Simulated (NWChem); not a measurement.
## AlH$_{3}$: single-point calculation

- system: AlH$_{3}$
- method: CCSD(T)/def2-TZVPPD, RHF (NWChem 7.3.0)

The geometry comes from this level: PBE0-D4/def2-TZVP.

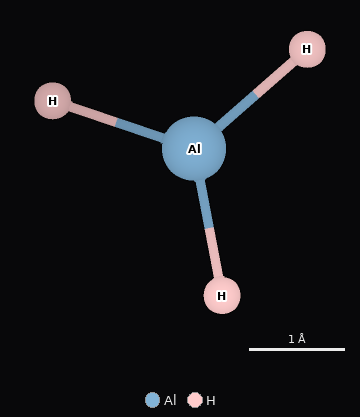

Fig. 1: The structure as given in the input (ball-and-stick view, seen on its broad side). Sticks mark near contacts. Bond lengths as drawn: Al–H 1.59 Å.

**The input**
```
start alh3
title "AlH3 energy"
memory 2200 mb
charge 0

geometry units angstrom noautosym nocenter noautoz
   Al       0.013700      -0.014800      -0.005100
   H        0.633200       0.670900       1.283600
   H       -1.340800      -0.832000       0.105100
   H        0.749400       0.115700      -1.403900
end

basis spherical bse
   * library def2-TZVPPD
end

scf
   thresh 1e-08
   maxiter 80
   print low
end

ccsd
   freeze core 5
   maxiter 60
end

task ccsd(t) energy
```

Run on 1 thread of AMD EPYC (Zen 3), 32 GiB of memory available, shared host.

Command:
```bash
nwchem alh3.nw > alh3.out
```

**Output**
```
Northwest Computational Chemistry Package (NWChem) 7.3.0
             --------------------------------------------------------

           Job information
           ---------------

    nwchem branch   = 7.3.0
    use scalapack   = T
    input           = alh3.nw
    prefix          = alh3.
    data base       = ./alh3.db
    status          = startup
    nproc           =        1

           Memory information
           ------------------

    heap     =     72089598 doubles =      550.0 Mbytes
    stack    =     72089595 doubles =      550.0 Mbytes
    global   =    144179200 doubles =     1100.0 Mbytes (distinct from heap & stack)
    total    =    288358393 doubles =     2200.0 Mbytes
    verify   = yes
    hardfail = no

           Directory information
           ---------------------

  0 permanent = .
  0 scratch   = .

                                NWChem Input Module
                                -------------------

                                    AlH3 energy
                                    -----------

 Scaling coordinates for geometry "geometry" by  1.889725989
 (inverse scale =  0.529177249)

                             Geometry "geometry" -> ""
                             -------------------------

 Output coordinates in angstroms (scale by  1.889725989 to convert to a.u.)

  No.       Tag          Charge          X              Y              Z
 ---- ---------------- ---------- -------------- -------------- --------------
    1 Al                  13.0000     0.01370000    -0.01480000    -0.00510000
    2 H                    1.0000     0.63320000     0.67090000     1.28360000
    3 H                    1.0000    -1.34080000    -0.83200000     0.10510000
    4 H                    1.0000     0.74940000     0.11570000    -1.40390000

      Atomic Mass
      -----------

      Al                26.981540
      H                  1.007825

 Effective nuclear repulsion energy (a.u.)      13.5921917995

            Nuclear Dipole moment (a.u.)
            ----------------------------
        X                 Y               Z
 ---------------- ---------------- ----------------
     0.4155507449    -0.4493768401    -0.1540126681

            XYZ format geometry
            -------------------
     4
 geometry
 Al                    0.01370000    -0.01480000    -0.00510000
 H                     0.63320000     0.67090000     1.28360000
 H                    -1.34080000    -0.83200000     0.10510000
 H                     0.74940000     0.11570000    -1.40390000

 ==============================================================================
                                internuclear distances
 ------------------------------------------------------------------------------
       center one      |      center two      | atomic units |  angstroms
 ------------------------------------------------------------------------------
    2 H                |   1 Al               |     2.99670  |     1.58578
    3 H                |   1 Al               |     2.99665  |     1.58576
    4 H                |   1 Al               |     2.99683  |     1.58585
 ------------------------------------------------------------------------------
                         number of included internuclear distances:          3
 ==============================================================================

 ==============================================================================
                                 internuclear angles
 ------------------------------------------------------------------------------
        center 1       |       center 2       |       center 3       |  degrees
 ------------------------------------------------------------------------------
    2 H                |   1 Al               |   3 H                |   120.00
    2 H                |   1 Al               |   4 H                |   120.00
    3 H                |   1 Al               |   4 H                |   120.00
 ------------------------------------------------------------------------------
                            number of included internuclear angles:          3
 ==============================================================================

 Summary of "ao basis" -> "" (spherical)
 ------------------------------------------------------------------------------
       Tag                 Description            Shells   Functions and Types
 ---------------- ------------------------------  ------  ---------------------
 *                        def2-TZVPPD                 on all atoms

                      Basis "ao basis" -> "ao basis" (spherical)
                      -----
  [basis functions not shown]

 Summary of "ao basis" -> "ao basis" (spherical)
 ------------------------------------------------------------------------------
       Tag                 Description            Shells   Functions and Types
 ---------------- ------------------------------  ------  ---------------------
 Al                       def2-TZVPPD               16       48   6s5p4d1f
 H                        def2-TZVPPD                7       17   3s3p1d

                                 NWChem SCF Module
                                 -----------------

                                    AlH3 energy

  ao basis        = "ao basis"
  functions       =    99
  atoms           =     4
  closed shells   =     8
  open shells     =     0
  charge          =   0.00
  wavefunction    = RHF
  input vectors   = atomic
  output vectors  = ./alh3.movecs
  use symmetry    = F
  symmetry adapt  = F

 Forming initial guess at       0.0s

 Starting SCF solution at       0.2s

       Final RHF  results
       ------------------

         Total SCF energy =   -243.641943878583
      One-electron energy =   -365.653232399077
      Two-electron energy =    108.419096721019
 Nuclear repulsion energy =     13.592191799475

        Time for solution =      8.2s

                   Four-Index Transformation
                   -------------------------
          Number of basis functions:             99
          Number of shells:                      37
          Number of occupied orbitals:            8
          Number of occ. correlated orbitals:     3
          Block length:                          16
          Superscript MO index range:      6 -    8
          Subscript MO index range:        6 -   99
          MO coefficients read from:  ./alh3.movecs
          Number of operator matrices in core:   12
          Half-transformed integrals produced

     Pass:    1     Index range:    6  -    8     Time:      2.33
 ------------------------------------------
 MP2 Energy (coupled cluster initial guess)
 ------------------------------------------
 Reference energy:           -243.641943878583277
 MP2 Corr. energy:             -0.094472303298695
 Total MP2 energy:           -243.736416181881964

 ****************************************************************************
              the segmented parallel ccsd program:    1 nodes
 ****************************************************************************

 level of theory    ccsd(t)
 number of core         5
 number of occupied     3
 number of virtual     91
 number of deleted      0
 total functions       99
 number of shells      37
 basis label          566

   ***** ccsd parameters *****
   iprt   =     0
   convi  =  0.100E-05
   maxit  =    60
   mxvec  =     5
 memory            144165380
  Using  1 OpenMP thread(s) in CCSD
  Failed reading restart vector from ./alh3.t2
  Using MP2 initial guess vector

 iter     correlation     delta       rms       T2     Non-T2      Main
             energy      energy      error      ampl     ampl      Block
                                                time     time      time
   1     -0.1110346691 -1.110D-01  5.776D-02     6.32     0.00     6.28
   2     -0.1157247405 -4.690D-03  2.993D-02     6.20     0.00     6.15
   3     -0.1179036769 -2.179D-03  6.739D-03     6.19     0.00     6.15
   4     -0.1180078193 -1.041D-04  2.563D-03     6.19     0.00     6.14
   5     -0.1180369072 -2.909D-05  8.898D-04     6.19     0.00     6.15
   6     -0.1180274201  9.487D-06  5.301D-05     6.57     0.00     6.53
   7     -0.1180262592  1.161D-06  1.926D-05     6.96     0.00     6.92
   8     -0.1180263035 -4.429D-08  5.398D-06     6.69     0.00     6.64
   9     -0.1180266411 -3.376D-07  6.401D-06     6.21     0.00     6.17
  10     -0.1180267314 -9.027D-08  2.183D-06     6.22     0.00     6.17
  11     -0.1180267397 -8.283D-09  4.709D-07     6.82     0.00     6.77
                  *************converged*************

 -----------
 CCSD Energy
 -----------
 Reference energy:            -243.641943878583277
 CCSD corr. energy:             -0.118026739687467
 Total CCSD energy:           -243.759970618270756

 --------------------------------
 Spin Component Scaled (SCS) CCSD
 --------------------------------
 Same spin contribution:                 -0.005536161148950
 Same spin scaling factor:                1.130000000000000
 Opposite spin contribution:             -0.112490578538518
 Opposite spin scaling fact.:             1.270000000000000
 SCS-CCSD correlation energy:            -0.149118896842230
 Total SCS-CCSD energy:                -243.791062775425502
 memory            144165380

*********triples calculation*********

nkpass=    1; nvpass=    1; memdrv=         172809; memtrn=        3077246; memavail=      144165092
 memory available/node                      144165092
 total number of virtual orbitals        91
 number of virtuals per integral pass    91
 number of integral evaluations           1
 number of occupied per triples pass      3
 number of triples passes                 1

 commencing integral evaluation        1 at          72.91
  symmetry use  F
 commencing triples evaluation - blocking       1
 Time for integral evaluation pass     1        4.45
 Time for triples evaluation pass      1        0.83

 pseudo-e(mp4)  -0.16257152354412E-02
 pseudo-e(mp5)   0.20787349695914E-04
        e(t)    -0.16049278857453E-02

 --------------
 CCSD(T) Energy
 --------------
 Reference energy:                    -243.641943878583277

 CCSD corr. energy:                     -0.118026739687467
 T(CCSD) corr. energy:                  -0.001625715235441
 Total CCSD+T(CCSD) energy:           -243.761596333506191

 CCSD corr. energy:                     -0.118026739687467
 (T) corr. energy:                      -0.001604927885745
 Total CCSD(T) energy:                -243.761575546156479

 routine      calls  cpu(0)   cpu-min  cpu-ave  cpu-max   i/o
 aoccsd          1     0.00     0.00     0.00     0.00    0.00
 iterdrv         1     0.01     0.01     0.01     0.01    0.00
 pampt          11     0.02     0.02     0.02     0.02    0.00
 t2pm           11     0.09     0.09     0.09     0.09    0.00
 sxy            11     0.54     0.54     0.54     0.54    0.00
 ints      5434913    64.01    64.01    64.01    64.01    0.00
 t2eri        7733     4.08     4.08     4.08     4.08    0.00
 idx2         7733     0.51     0.51     0.51     0.51    0.00
 idx34          11     0.02     0.02     0.02     0.02    0.00
 ht2pm          11     0.12     0.12     0.12     0.12    0.00
 itm            11     0.25     0.25     0.25     0.25    0.00
 pdiis          11     0.01     0.01     0.01     0.01    0.00
 triples         1     0.00     0.00     0.00     0.00    0.00
 rdtrpo          1     0.00     0.00     0.00     0.00    0.00
 trpmos          1     4.45     4.45     4.45     4.45    0.00
 trpdrv          1     0.06     0.06     0.06     0.06    0.00
 dovvv        3276     0.57     0.57     0.57     0.57    0.00
 doooo        3276     0.05     0.05     0.05     0.05    0.00
 tengy        2457     0.15     0.15     0.15     0.15    0.00
 Total                74.94    74.94    74.94    74.94    0.00

 Task  times  cpu:       86.6s     wall:       86.6s
 Total times  cpu:       86.6s     wall:       86.6s
```

**Key numbers**

- outcome: converged
- total energy: −243.761576 hartree
- SCF energy: −243.641944 hartree
- MP2 energy: −243.736416 hartree
- CCSD energy: −243.759971 hartree
- correlation energy: −0.119632 hartree
- (T) correction: −0.001605 hartree
- basis functions: 99
- wall time: 87 s
- peak memory: 0.14 GiB
